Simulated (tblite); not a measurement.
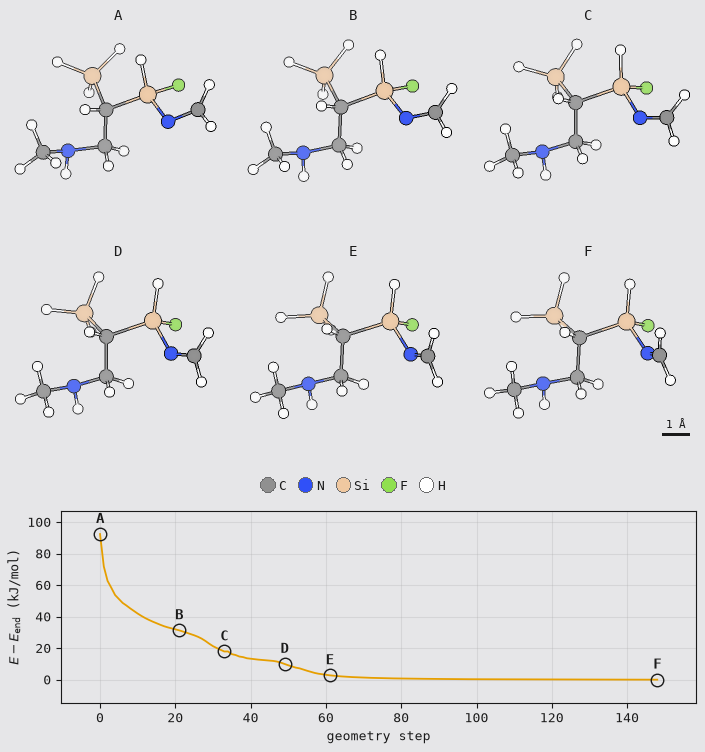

Frames of a relaxation of C₄H₁₃FN₂Si₂, marked on the history of the run. The picture is a ball-and-stick view, seen from a free direction.

Level of theory: GFN2-xTB geometry optimisation, gas phase (tblite 0.8.0). 

What happens along the run?

Answer. The largest move after the best rigid fit is that of an H atom, 1.43 Å. By element the largest moves are H 1.43 Å, N 0.75 Å, Si 0.61 Å, F 0.60 Å, C 0.48 Å. Among the contacts that change: N–Si 2.969 → 2.633 Å, F–Si 1.711 → 1.613 Å, C–Si 1.812 → 1.887 Å, C–N 1.294 → 1.246 Å. Bond angles that change, for instance: C–N–Si 114.5° → 136.6°, N–Si–H 105.4° → 119.7°, N–Si–C 117.1° → 106.2°. Among other motions, groups turn about N–Si by about 80°, C–Si by about 35°, C–N by about 30°. Over 148 geometry steps the energy falls by 92.4 kJ/mol. Cost: 2.6 s on 1 thread of Arm Neoverse N1, with other jobs on the host. From step 0 to 21: an H atom moves most (0.44 Å), energy −61.1 kJ/mol. From step 21 to 33: an H atom moves most (0.46 Å), energy −13.4 kJ/mol. From step 33 to 49: an H atom moves most (0.36 Å), energy −7.90 kJ/mol. From step 49 to 61: an H atom moves most (0.40 Å), energy −7.22 kJ/mol. From step 61 to 148: an H atom moves most (0.36 Å), energy −2.76 kJ/mol.

| step | E − E(0), kJ/mol |
| --- | --- |
| 0 | 0.00 |
| 1 | -20.55 |
| 2 | -29.73 |
| 3 | -34.10 |
| 4 | -38.70 |
| 5 | -41.15 |
| 6 | -43.69 |
| 7 | -45.33 |
| 8 | -47.14 |
| 9 | -48.81 |
| 10 | -50.46 |
| 17 | -58.48 |
| 25 | -64.23 |
| 32 | -73.40 |
| 39 | -78.81 |
| 46 | -80.51 |
| 54 | -86.00 |
| 61 | -89.64 |
| 68 | -90.86 |
| 75 | -91.45 |
| 83 | -91.78 |
| 90 | -91.94 |
| 97 | -92.09 |
| 104 | -92.15 |
| 112 | -92.19 |
| 119 | -92.24 |
| 126 | -92.28 |
| 133 | -92.32 |
| 141 | -92.38 |
| 148 | -92.40 |
